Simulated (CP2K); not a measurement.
# Acetone: bond lengths and angles

Acetone (C₃H₆O), its geometry optimised with PBE in CP2K. Hydrogen atoms carry no label.

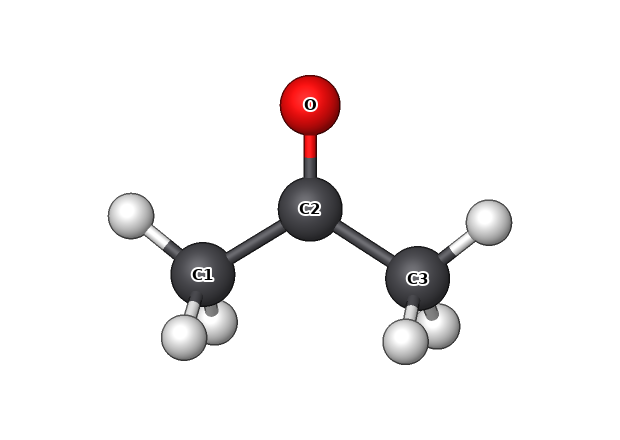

All atoms other than hydrogen lie in one plane, to within 0.01 Å. Among the bonds without hydrogen the shortest is a C–O bond with 1.227 Å, the longest a C–C bond with 1.517 Å.

| bond | length (Å) |
| --- | --- |
| C1–C2 | 1.517 |
| C2–C3 | 1.517 |
| C2–O | 1.227 |

| angle | degrees |
| --- | --- |
| C1–C2–C3 | 116.7 |
| C1–C2–O | 121.6 |
| C3–C2–O | 121.7 |

Run time: 3.8 min on 4 threads of Arm Neoverse V1, shared host (CP2K, relaxation, PBE, C3H6O, 10 atoms, basis TZV2P-MOLOPT).
